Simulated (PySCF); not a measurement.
# MoNF3: NMR shieldings, spin-spin couplings, relativistic core levels

What do calculations give for the NMR shieldings, spin-spin couplings, relativistic core levels of MoNF3 (`[N]#[Mo]([F])([F])[F]`)?

Computed with PySCF 2.14.0 and routines of our own; the level stands in each step. Atoms count from 0.

### Step 1. The system as given

5 atoms, charge 0, multiplicity 1; geometry from: GFN2-xTB.

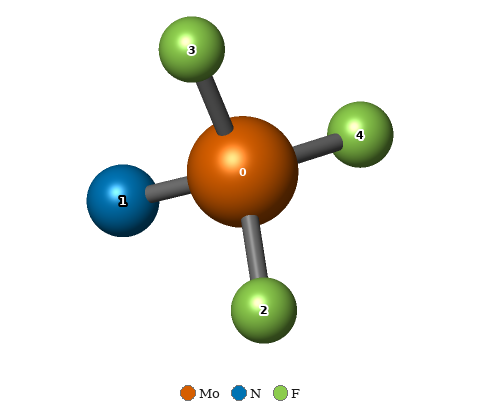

The starting geometry (molybdenum orange, nitrogen blue, fluorine green); sticks join atoms by distance alone.

### Step 2. NMR shieldings: PBE0/pcJ-1 Mo:dyall-v2z, spin–orbit

The job: settings as JSON, then the geometry in Å.

```
{"job": {"kind": "hnmr", "xc": "PBE0", "basis": {"default": "pcJ-1", "Mo": "dyall-v2z"}, "rel": "so"}, "charge": 0, "multiplicity": 1}
Mo    -0.000990     0.000880    -0.088700
N      0.008820    -0.015650     1.611470
F      1.736650     0.009420    -0.516060
F     -0.875650     1.509940    -0.488920
F     -0.868830    -1.504590    -0.517790
```

Level: PBE0/pcJ-1 Mo:dyall-v2z GIAO NMR shielding, X2C with spin-orbit coupling, screened-nuclear two-electron part, Gaussian nuclei, gas phase.

Started as:

```bash
OMP_NUM_THREADS=1 python heavy_run.py task.json out
```

The driver reads the jobs from task.json and runs them one after another.

Standard output:

```text
spin-free SCF
coarse grid: 29192 points
cycle   1  E = -4400.8167198606  dE =  1.183e+00  |g| = 2.863e+00  |ddm| = 2.120e+00
cycle   2  E = -4386.8688339064  dE =  1.395e+01  |g| = 9.083e+00  |ddm| = 5.275e+00
cycle   3  E = -4401.5913288374  dE = -1.472e+01  |g| = 2.360e+00  |ddm| = 3.803e+00
cycle   4  E = -4402.5180559619  dE = -9.267e-01  |g| = 3.852e-01  |ddm| = 8.393e-01
cycle   5  E = -4402.4532138069  dE =  6.484e-02  |g| = 6.710e-01  |ddm| = 3.352e-01
cycle   6  E = -4402.5329042078  dE = -7.969e-02  |g| = 1.748e-01  |ddm| = 2.470e-01
cycle   7  E = -4402.5348120600  dE = -1.908e-03  |g| = 1.215e-01  |ddm| = 7.136e-02
cycle   8  E = -4402.5376553666  dE = -2.843e-03  |g| = 1.772e-02  |ddm| = 4.571e-02
cycle   9  E = -4402.5377148376  dE = -5.947e-05  |g| = 2.653e-03  |ddm| = 8.720e-03
cycle  10  E = -4402.5377157997  dE = -9.621e-07  |g| = 1.040e-03  |ddm| = 1.342e-03
final grid: 60208 points
cycle  11  E = -4402.5378499975  dE =  2.026e-06  |g| = 4.880e-03  |ddm| = 2.464e-03
cycle  12  E = -4402.5377776808  dE =  7.232e-05  |g| = 2.030e-02  |ddm| = 1.002e-02
cycle  13  E = -4402.5378535182  dE = -7.584e-05  |g| = 9.202e-04  |ddm| = 8.472e-03
cycle  14  E = -4402.5378535174  dE =  8.231e-10  |g| = 9.608e-04  |ddm| = 7.004e-04
cycle  15  E = -4402.5378536584  dE = -1.410e-07  |g| = 3.591e-05  |ddm| = 3.899e-04
cycle  16  E = -4402.5378536585  dE = -1.710e-10  |g| = 3.275e-06  |ddm| = 1.604e-05
converged SCF energy = -4402.5378536585
two-component SCF
cycle   1  E = -4402.3211950427  dE = -4.402e+03  |FDS-SDF| = 4.837e+01
cycle   2  E = -4402.7999782869  dE = -4.788e-01  |FDS-SDF| = 1.789e-01
cycle   3  E = -4402.8002046389  dE = -2.264e-04  |FDS-SDF| = 6.454e-03
cycle   4  E = -4402.8002120747  dE = -7.436e-06  |FDS-SDF| = 6.675e-03
cycle   5  E = -4402.8002153227  dE = -3.248e-06  |FDS-SDF| = 4.844e-03
cycle   6  E = -4402.8002205594  dE = -5.237e-06  |FDS-SDF| = 1.446e-03
cycle   7  E = -4402.8002217878  dE = -1.228e-06  |FDS-SDF| = 7.817e-04
cycle   8  E = -4402.8002220561  dE = -2.683e-07  |FDS-SDF| = 2.567e-04
cycle   9  E = -4402.8002221179  dE = -6.177e-08  |FDS-SDF| = 6.290e-05
cycle  10  E = -4402.8002221222  dE = -4.339e-09  |FDS-SDF| = 2.924e-05
converged, E = -4402.8002221222

Field gradients (au) and densities at the nuclei (bohr^-3)
atom        Vxx        Vyy        Vzz        centre      nuclear mean
  0 Mo     0.1312     0.1428    -0.2739      89401.863      87981.927
  1 N      0.2797     0.2810    -0.5607        205.787        205.782
  2 F      0.0516     0.8169    -0.8685        449.606        449.586
  3 F      0.0510     0.8161    -0.8671        449.606        449.586
  4 F      0.0505     0.8168    -0.8673        449.606        449.586
without picture change
  0 Mo                          -0.0788                    173382.717

Core orbital energies (eV)
atom   shell        mean    spread
  0 Mo 1s       -19875.950   0.000
  0 Mo 2s        -2831.221   0.000
  0 Mo 3s         -494.771   0.000
  0 Mo 4s          -73.506   0.000
  0 Mo 2p1/2     -2602.490   0.000
  0 Mo 2p3/2     -2496.172   0.071
  0 Mo 3p1/2      -407.441   0.000
  0 Mo 3p3/2      -389.682   0.155
  0 Mo 4p1/2       -48.057   0.000
  0 Mo 4p3/2       -45.517   0.217
  0 Mo 3d3/2      -235.568   0.112
  0 Mo 3d5/2      -232.272   0.146

vertical triplet (scalar unrestricted SCF): 3.270 eV

Shielding tensors (ppm)
atom      isotropic    diamagn.    paramagn.     s11        s22        s33       span
  0 Mo     -765.82     3768.75    -4534.57   -1464.72   -1464.28     631.56    2096.27
  1 N      -932.10      332.32    -1264.42   -1384.40   -1383.43     -28.46    1355.94
  2 F        46.46      474.37     -427.91    -391.97      38.44     492.92     884.89
  3 F        46.48      474.38     -427.90    -391.55      38.83     492.15     883.70
  4 F        46.58      474.37     -427.80    -391.55      39.02     492.26     883.81
```

It took 4.8 min on 1 thread of Arm Neoverse N1, shared host; peak memory 1.1 GiB.

From this job:

```tsv
quantity	value
energy from spin-orbit coupling	-0.2624 Eh
```

### Step 3. Spin-spin couplings: PBE0/pcJ-1 Mo:dyall-v2z, spin–orbit

The job: settings as JSON, then the geometry in Å.

```
{"job": {"kind": "hj", "xc": "PBE0", "basis": {"default": "pcJ-1", "Mo": "dyall-v2z"}, "rel": "so", "atoms": [0]}, "charge": 0, "multiplicity": 1}
Mo    -0.000990     0.000880    -0.088700
N      0.008820    -0.015650     1.611470
F      1.736650     0.009420    -0.516060
F     -0.875650     1.509940    -0.488920
F     -0.868830    -1.504590    -0.517790
```

Method: PBE0/pcJ-1 Mo:dyall-v2z indirect spin-spin coupling, X2C with spin-orbit coupling, screened-nuclear two-electron part, Gaussian nuclei, gas phase.

Standard output:

```text
spin-free SCF
coarse grid: 29192 points
cycle   1  E = -4400.8167198606  dE =  1.183e+00  |g| = 2.863e+00  |ddm| = 2.120e+00
cycle   2  E = -4386.8688339064  dE =  1.395e+01  |g| = 9.083e+00  |ddm| = 5.275e+00
cycle   3  E = -4401.5913288374  dE = -1.472e+01  |g| = 2.360e+00  |ddm| = 3.803e+00
cycle   4  E = -4402.5180559619  dE = -9.267e-01  |g| = 3.852e-01  |ddm| = 8.393e-01
cycle   5  E = -4402.4532138069  dE =  6.484e-02  |g| = 6.710e-01  |ddm| = 3.352e-01
cycle   6  E = -4402.5329042078  dE = -7.969e-02  |g| = 1.748e-01  |ddm| = 2.470e-01
cycle   7  E = -4402.5348120600  dE = -1.908e-03  |g| = 1.215e-01  |ddm| = 7.136e-02
cycle   8  E = -4402.5376553666  dE = -2.843e-03  |g| = 1.772e-02  |ddm| = 4.571e-02
cycle   9  E = -4402.5377148376  dE = -5.947e-05  |g| = 2.653e-03  |ddm| = 8.720e-03
cycle  10  E = -4402.5377157997  dE = -9.621e-07  |g| = 1.040e-03  |ddm| = 1.342e-03
final grid: 60208 points
cycle  11  E = -4402.5378499975  dE =  2.026e-06  |g| = 4.880e-03  |ddm| = 2.464e-03
cycle  12  E = -4402.5377776808  dE =  7.232e-05  |g| = 2.030e-02  |ddm| = 1.002e-02
cycle  13  E = -4402.5378535182  dE = -7.584e-05  |g| = 9.202e-04  |ddm| = 8.472e-03
cycle  14  E = -4402.5378535174  dE =  8.231e-10  |g| = 9.608e-04  |ddm| = 7.004e-04
cycle  15  E = -4402.5378536584  dE = -1.410e-07  |g| = 3.591e-05  |ddm| = 3.899e-04
cycle  16  E = -4402.5378536585  dE = -1.710e-10  |g| = 3.275e-06  |ddm| = 1.604e-05
converged SCF energy = -4402.5378536585
two-component SCF
cycle   1  E = -4402.3211950427  dE = -4.402e+03  |FDS-SDF| = 4.837e+01
cycle   2  E = -4402.7999782869  dE = -4.788e-01  |FDS-SDF| = 1.789e-01
cycle   3  E = -4402.8002046389  dE = -2.264e-04  |FDS-SDF| = 6.454e-03
cycle   4  E = -4402.8002120747  dE = -7.436e-06  |FDS-SDF| = 6.675e-03
cycle   5  E = -4402.8002153227  dE = -3.248e-06  |FDS-SDF| = 4.844e-03
cycle   6  E = -4402.8002205594  dE = -5.237e-06  |FDS-SDF| = 1.446e-03
cycle   7  E = -4402.8002217878  dE = -1.228e-06  |FDS-SDF| = 7.817e-04
cycle   8  E = -4402.8002220561  dE = -2.683e-07  |FDS-SDF| = 2.567e-04
cycle   9  E = -4402.8002221179  dE = -6.177e-08  |FDS-SDF| = 6.290e-05
cycle  10  E = -4402.8002221222  dE = -4.339e-09  |FDS-SDF| = 2.924e-05
converged, E = -4402.8002221222

Indirect spin-spin couplings
  i        j     bonds      J/Hz   K/1e19 T2/J   anisotropy/Hz
  0  95Mo   1  15N    1       23.23      291.32        88.8
  0  95Mo   2  19F    1     -189.56      256.07      -688.3
  0  95Mo   3  19F    1     -189.14      255.50      -688.1
  0  95Mo   4  19F    1     -188.67      254.87      -688.1
```

Wall time 3.4 min (1 thread of Arm Neoverse N1, shared host); peak memory 0.79 GiB.

In short:

```tsv
quantity	value
energy from spin-orbit coupling	-0.2624 Eh
```

### Step 4. Relativistic core levels: PBE0/pcJ-1 Mo:dyall-v2z, spin–orbit

The job: settings as JSON, then the geometry in Å.

```
{"job": {"kind": "hxps", "xc": "PBE0", "basis": {"default": "pcJ-1", "Mo": "dyall-v2z"}, "rel": "so", "holes": [[0, "3d"]]}, "charge": 0, "multiplicity": 1}
Mo    -0.000990     0.000880    -0.088700
N      0.008820    -0.015650     1.611470
F      1.736650     0.009420    -0.516060
F     -0.875650     1.509940    -0.488920
F     -0.868830    -1.504590    -0.517790
```

With the program's defaults for keys left out, this is: PBE0/pcJ-1 Mo:dyall-v2z core ionisation, delta-SCF with one localised hole, X2C with spin-orbit coupling, screened-nuclear two-electron part, Gaussian nuclei, gas phase.

Standard output:

```text
spin-free SCF
coarse grid: 29192 points
cycle   1  E = -4400.8167198606  dE =  1.183e+00  |g| = 2.863e+00  |ddm| = 2.120e+00
cycle   2  E = -4386.8688339064  dE =  1.395e+01  |g| = 9.083e+00  |ddm| = 5.275e+00
cycle   3  E = -4401.5913288374  dE = -1.472e+01  |g| = 2.360e+00  |ddm| = 3.803e+00
cycle   4  E = -4402.5180559619  dE = -9.267e-01  |g| = 3.852e-01  |ddm| = 8.393e-01
cycle   5  E = -4402.4532138069  dE =  6.484e-02  |g| = 6.710e-01  |ddm| = 3.352e-01
cycle   6  E = -4402.5329042078  dE = -7.969e-02  |g| = 1.748e-01  |ddm| = 2.470e-01
cycle   7  E = -4402.5348120600  dE = -1.908e-03  |g| = 1.215e-01  |ddm| = 7.136e-02
cycle   8  E = -4402.5376553666  dE = -2.843e-03  |g| = 1.772e-02  |ddm| = 4.571e-02
cycle   9  E = -4402.5377148376  dE = -5.947e-05  |g| = 2.653e-03  |ddm| = 8.720e-03
cycle  10  E = -4402.5377157997  dE = -9.621e-07  |g| = 1.040e-03  |ddm| = 1.342e-03
final grid: 60208 points
cycle  11  E = -4402.5378499975  dE =  2.026e-06  |g| = 4.880e-03  |ddm| = 2.464e-03
cycle  12  E = -4402.5377776808  dE =  7.232e-05  |g| = 2.030e-02  |ddm| = 1.002e-02
cycle  13  E = -4402.5378535182  dE = -7.584e-05  |g| = 9.202e-04  |ddm| = 8.472e-03
cycle  14  E = -4402.5378535174  dE =  8.231e-10  |g| = 9.608e-04  |ddm| = 7.004e-04
cycle  15  E = -4402.5378536584  dE = -1.410e-07  |g| = 3.591e-05  |ddm| = 3.899e-04
cycle  16  E = -4402.5378536585  dE = -1.710e-10  |g| = 3.275e-06  |ddm| = 1.604e-05
converged SCF energy = -4402.5378536585
two-component SCF
cycle   1  E = -4402.3211950427  dE = -4.402e+03  |FDS-SDF| = 4.837e+01
cycle   2  E = -4402.7999782869  dE = -4.788e-01  |FDS-SDF| = 1.789e-01
cycle   3  E = -4402.8002046389  dE = -2.264e-04  |FDS-SDF| = 6.454e-03
cycle   4  E = -4402.8002120747  dE = -7.436e-06  |FDS-SDF| = 6.675e-03
cycle   5  E = -4402.8002153227  dE = -3.248e-06  |FDS-SDF| = 4.844e-03
cycle   6  E = -4402.8002205594  dE = -5.237e-06  |FDS-SDF| = 1.446e-03
cycle   7  E = -4402.8002217878  dE = -1.228e-06  |FDS-SDF| = 7.817e-04
cycle   8  E = -4402.8002220561  dE = -2.683e-07  |FDS-SDF| = 2.567e-04
cycle   9  E = -4402.8002221179  dE = -6.177e-08  |FDS-SDF| = 6.290e-05
cycle  10  E = -4402.8002221222  dE = -4.339e-09  |FDS-SDF| = 2.924e-05
converged, E = -4402.8002221222

Field gradients (au) and densities at the nuclei (bohr^-3)
atom        Vxx        Vyy        Vzz        centre      nuclear mean
  0 Mo     0.1312     0.1428    -0.2739      89401.863      87981.927
  1 N      0.2797     0.2810    -0.5607        205.787        205.782
  2 F      0.0516     0.8169    -0.8685        449.606        449.586
  3 F      0.0510     0.8161    -0.8671        449.606        449.586
  4 F      0.0505     0.8168    -0.8673        449.606        449.586
without picture change
  0 Mo                          -0.0788                    173382.717

Core orbital energies (eV)
atom   shell        mean    spread
  0 Mo 1s       -19875.950   0.000
  0 Mo 2s        -2831.221   0.000
  0 Mo 3s         -494.771   0.000
  0 Mo 4s          -73.506   0.000
  0 Mo 2p1/2     -2602.490   0.000
  0 Mo 2p3/2     -2496.172   0.071
  0 Mo 3p1/2      -407.441   0.000
  0 Mo 3p3/2      -389.682   0.155
  0 Mo 4p1/2       -48.057   0.000
  0 Mo 4p3/2       -45.517   0.217
  0 Mo 3d3/2      -235.568   0.112
  0 Mo 3d5/2      -232.272   0.146

hole in 3d5/2 of atom 0
cycle   1  E = -4393.4547428775  dE = -4.393e+03  |FDS-SDF| = 3.203e+00
cycle   2  E = -4390.6578978847  dE =  2.797e+00  |FDS-SDF| = 5.501e+00
cycle   3  E = -4392.9266956508  dE = -2.269e+00  |FDS-SDF| = 2.396e+00
cycle   4  E = -4393.9514141053  dE = -1.025e+00  |FDS-SDF| = 4.633e-01
cycle   5  E = -4393.9583515272  dE = -6.937e-03  |FDS-SDF| = 4.398e-01
cycle   6  E = -4393.9917355907  dE = -3.338e-02  |FDS-SDF| = 4.070e-02
cycle   7  E = -4393.9919880298  dE = -2.524e-04  |FDS-SDF| = 1.390e-02
cycle   8  E = -4393.9920647588  dE = -7.673e-05  |FDS-SDF| = 5.177e-03
cycle   9  E = -4393.9920938113  dE = -2.905e-05  |FDS-SDF| = 2.901e-03
cycle  10  E = -4393.9921160277  dE = -2.222e-05  |FDS-SDF| = 2.509e-03
cycle  11  E = -4393.9921345374  dE = -1.851e-05  |FDS-SDF| = 2.456e-03
cycle  12  E = -4393.9921613695  dE = -2.683e-05  |FDS-SDF| = 2.137e-03
cycle  13  E = -4393.9922151460  dE = -5.378e-05  |FDS-SDF| = 1.772e-03
cycle  14  E = -4393.9922540773  dE = -3.893e-05  |FDS-SDF| = 1.581e-03
cycle  15  E = -4393.9922659295  dE = -1.185e-05  |FDS-SDF| = 6.632e-04
cycle  16  E = -4393.9922687950  dE = -2.865e-06  |FDS-SDF| = 8.395e-04
cycle  17  E = -4393.9922692187  dE = -4.237e-07  |FDS-SDF| = 2.087e-04
cycle  18  E = -4393.9922692701  dE = -5.142e-08  |FDS-SDF| = 6.876e-05
converged, E = -4393.9922692701

Core binding energies (eV)
atom   line    delta-SCF   -orbital   splitting
  0 Mo 3d5/2     239.595     232.27     3.296
```

Run time: 3.2 min. Hardware: 1 thread of Arm Neoverse N1, shared host; peak memory 0.94 GiB.

Key values:

```tsv
quantity	value
energy from spin-orbit coupling	-0.2624 Eh
```

### Step 5. NMR shieldings: PBE0/pcJ-1 Mo:dyall-v2z, non-relativistic

The job: settings as JSON, then the geometry in Å.

```
{"job": {"kind": "hnmr", "xc": "PBE0", "basis": {"default": "pcJ-1", "Mo": "dyall-v2z"}, "rel": "nr"}, "charge": 0, "multiplicity": 1}
Mo    -0.000990     0.000880    -0.088700
N      0.008820    -0.015650     1.611470
F      1.736650     0.009420    -0.516060
F     -0.875650     1.509940    -0.488920
F     -0.868830    -1.504590    -0.517790
```

Method: PBE0/pcJ-1 Mo:dyall-v2z GIAO NMR shielding, non-relativistic, Gaussian nuclei, gas phase.

Standard output:

```text
non-relativistic SCF
coarse grid: 29192 points
cycle   1  E = -4329.3703835593  dE = -6.036e+01  |g| = 5.279e+00  |ddm| = 2.404e+00
cycle   2  E = -4314.6398558872  dE =  1.473e+01  |g| = 9.860e+00  |ddm| = 5.467e+00
cycle   3  E = -4330.0980136721  dE = -1.546e+01  |g| = 2.421e+00  |ddm| = 5.073e+00
cycle   4  E = -4328.6448388446  dE =  1.453e+00  |g| = 3.209e+00  |ddm| = 2.491e+00
cycle   5  E = -4331.1600684425  dE = -2.515e+00  |g| = 9.475e-01  |ddm| = 1.967e+00
cycle   6  E = -4331.3126515998  dE = -1.526e-01  |g| = 4.432e-01  |ddm| = 6.119e-01
cycle   7  E = -4331.3420421448  dE = -2.939e-02  |g| = 8.024e-02  |ddm| = 1.909e-01
cycle   8  E = -4331.3420735321  dE = -3.139e-05  |g| = 7.024e-02  |ddm| = 5.634e-02
cycle   9  E = -4331.3424996582  dE = -4.261e-04  |g| = 4.470e-02  |ddm| = 2.575e-02
cycle  10  E = -4331.3427455803  dE = -2.459e-04  |g| = 2.682e-02  |ddm| = 7.880e-03
cycle  11  E = -4331.3428681560  dE = -1.226e-04  |g| = 9.046e-03  |ddm| = 7.917e-03
cycle  12  E = -4331.3428840132  dE = -1.586e-05  |g| = 6.791e-04  |ddm| = 3.775e-03
cycle  13  E = -4331.3428841012  dE = -8.793e-08  |g| = 1.255e-04  |ddm| = 3.740e-04
final grid: 60208 points
cycle  14  E = -4331.3429908174  dE = -1.912e-07  |g| = 6.442e-04  |ddm| = 1.075e-03
cycle  15  E = -4331.3429895645  dE =  1.253e-06  |g| = 2.709e-03  |ddm| = 1.302e-03
cycle  16  E = -4331.3429908766  dE = -1.312e-06  |g| = 1.860e-04  |ddm| = 1.119e-03
cycle  17  E = -4331.3429908800  dE = -3.398e-09  |g| = 1.298e-04  |ddm| = 1.304e-04
cycle  18  E = -4331.3429908827  dE = -2.704e-09  |g| = 1.178e-05  |ddm| = 5.813e-05
converged SCF energy = -4331.3429908827
check of the scalar solution
cycle   1  E = -4331.3429908827  dE = -4.331e+03  |FDS-SDF| = 1.178e-05
cycle   2  E = -4331.3429908826  dE =  9.550e-11  |FDS-SDF| = 1.686e-05
converged, E = -4331.3429908826

Field gradients (au) and densities at the nuclei (bohr^-3)
atom        Vxx        Vyy        Vzz        centre      nuclear mean
  0 Mo     0.1595     0.1703    -0.3298      51330.464      51200.664
  1 N      0.2733     0.2746    -0.5480        204.529        204.523
  2 F      0.0508     0.8123    -0.8631        444.867        444.840
  3 F      0.0501     0.8116    -0.8617        444.867        444.841
  4 F      0.0497     0.8123    -0.8620        444.867        444.840

Core orbital energies (eV)
atom   shell        mean    spread
  0 Mo 1s       -19404.701   0.000
  0 Mo 2s        -2717.735   0.000
  0 Mo 3s         -473.246   0.000
  0 Mo 4s          -69.792   0.000
  0 Mo 2p        -2501.669   0.110
  0 Mo 3p         -389.752   0.230
  0 Mo 4p          -45.457   0.286
  0 Mo 3d         -237.061   0.158

Shielding tensors (ppm)
atom      isotropic    diamagn.    paramagn.     s11        s22        s33       span
  0 Mo    -1360.62     3993.27    -5353.89   -2068.07   -2067.62      53.84    2121.91
  1 N      -975.37      333.49    -1308.85   -1427.74   -1426.70     -71.66    1356.09
  2 F        18.57      477.56     -458.99    -437.77       8.80     484.68     922.45
  3 F        18.60      477.57     -458.97    -437.32       9.20     483.91     921.23
  4 F        18.69      477.57     -458.87    -437.33       9.41     484.00     921.32
```

Wall time 64 s (1 thread of Arm Neoverse N1, shared host); peak memory 0.94 GiB.

### Step 6. Spin-spin couplings: PBE0/pcJ-1 Mo:dyall-v2z, non-relativistic

The job: settings as JSON, then the geometry in Å.

```
{"job": {"kind": "hj", "xc": "PBE0", "basis": {"default": "pcJ-1", "Mo": "dyall-v2z"}, "rel": "nr", "atoms": [0]}, "charge": 0, "multiplicity": 1}
Mo    -0.000990     0.000880    -0.088700
N      0.008820    -0.015650     1.611470
F      1.736650     0.009420    -0.516060
F     -0.875650     1.509940    -0.488920
F     -0.868830    -1.504590    -0.517790
```

Level: PBE0/pcJ-1 Mo:dyall-v2z indirect spin-spin coupling, non-relativistic, Gaussian nuclei, gas phase.

Standard output:

```text
non-relativistic SCF
coarse grid: 29192 points
cycle   1  E = -4329.3703835593  dE = -6.036e+01  |g| = 5.279e+00  |ddm| = 2.404e+00
cycle   2  E = -4314.6398558872  dE =  1.473e+01  |g| = 9.860e+00  |ddm| = 5.467e+00
cycle   3  E = -4330.0980136721  dE = -1.546e+01  |g| = 2.421e+00  |ddm| = 5.073e+00
cycle   4  E = -4328.6448388446  dE =  1.453e+00  |g| = 3.209e+00  |ddm| = 2.491e+00
cycle   5  E = -4331.1600684425  dE = -2.515e+00  |g| = 9.475e-01  |ddm| = 1.967e+00
cycle   6  E = -4331.3126515998  dE = -1.526e-01  |g| = 4.432e-01  |ddm| = 6.119e-01
cycle   7  E = -4331.3420421448  dE = -2.939e-02  |g| = 8.024e-02  |ddm| = 1.909e-01
cycle   8  E = -4331.3420735321  dE = -3.139e-05  |g| = 7.024e-02  |ddm| = 5.634e-02
cycle   9  E = -4331.3424996582  dE = -4.261e-04  |g| = 4.470e-02  |ddm| = 2.575e-02
cycle  10  E = -4331.3427455803  dE = -2.459e-04  |g| = 2.682e-02  |ddm| = 7.880e-03
cycle  11  E = -4331.3428681560  dE = -1.226e-04  |g| = 9.046e-03  |ddm| = 7.917e-03
cycle  12  E = -4331.3428840132  dE = -1.586e-05  |g| = 6.791e-04  |ddm| = 3.775e-03
cycle  13  E = -4331.3428841012  dE = -8.793e-08  |g| = 1.255e-04  |ddm| = 3.740e-04
final grid: 60208 points
cycle  14  E = -4331.3429908174  dE = -1.912e-07  |g| = 6.442e-04  |ddm| = 1.075e-03
cycle  15  E = -4331.3429895645  dE =  1.253e-06  |g| = 2.709e-03  |ddm| = 1.302e-03
cycle  16  E = -4331.3429908766  dE = -1.312e-06  |g| = 1.860e-04  |ddm| = 1.119e-03
cycle  17  E = -4331.3429908800  dE = -3.398e-09  |g| = 1.298e-04  |ddm| = 1.304e-04
cycle  18  E = -4331.3429908827  dE = -2.704e-09  |g| = 1.178e-05  |ddm| = 5.813e-05
converged SCF energy = -4331.3429908827
two-component SCF
cycle   1  E = -4331.3429908827  dE = -4.331e+03  |FDS-SDF| = 1.178e-05
cycle   2  E = -4331.3429908827  dE =  6.366e-12  |FDS-SDF| = 1.686e-05
converged, E = -4331.3429908827

Indirect spin-spin couplings
  i        j     bonds      J/Hz   K/1e19 T2/J   anisotropy/Hz
  0  95Mo   1  15N    1       17.28      216.65        83.9
  0  95Mo   2  19F    1     -188.42      254.54      -600.6
  0  95Mo   3  19F    1     -188.06      254.05      -600.5
  0  95Mo   4  19F    1     -187.64      253.48      -600.5
```

Run time: 2.4 min. Hardware: 1 thread of Arm Neoverse N1, shared host; peak memory 0.81 GiB.

(Continued in part 2 of 2.)
